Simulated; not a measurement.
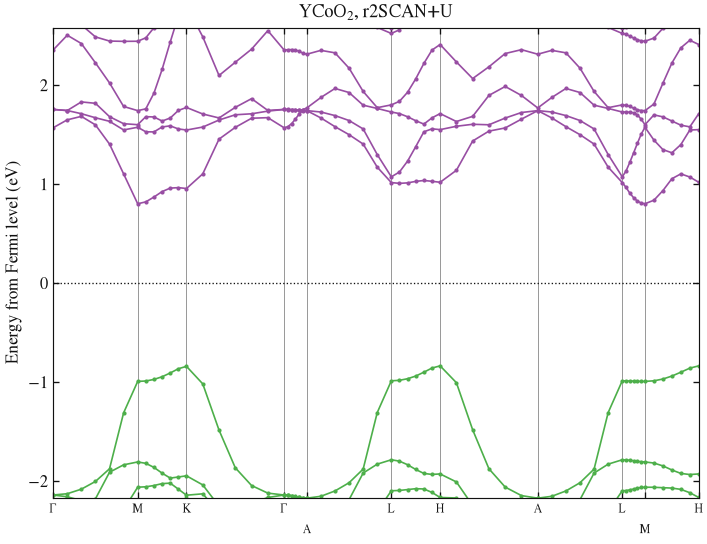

Band structure. Energies are counted from the Fermi level. The path runs straight from each named point to the next. The path has few k points, so lines between them are rough.

System: YCoO₂, space group P6_3/mmc, 8 atoms in the cell, a structure borrowed from another compound.

DFT with r2SCAN, PAW plane waves, Ueff = 1.54 eV on Co d, spin-polarised, 8×8×2 k mesh.

### Metal, semiconductor or insulator, and what is the gap?

The bands leave a gap. The gap along this path is 1.64 eV and indirect, from the valence-band top at H to the conduction-band bottom at M; the smallest direct gap is 1.79 eV, at M.

### How many bands meet at the valence-band top?

The top valence level at H is a single band, not degenerate (spin aside).

Gaps of Fe, Co and Ni magnets come out somewhat low on these PAW datasets. The run kept no symmetry, so the electronic state (orbital or magnetic order) can be less symmetric than the lattice. The structure was built from a prototype or by substitution, so it need not be a known phase. The cell is at 5 GPa in this functional.

Timing: the run behind this (8 atoms in its input) took 8.9 min (wall time) on one thread (processor not recorded). The program was a development build.
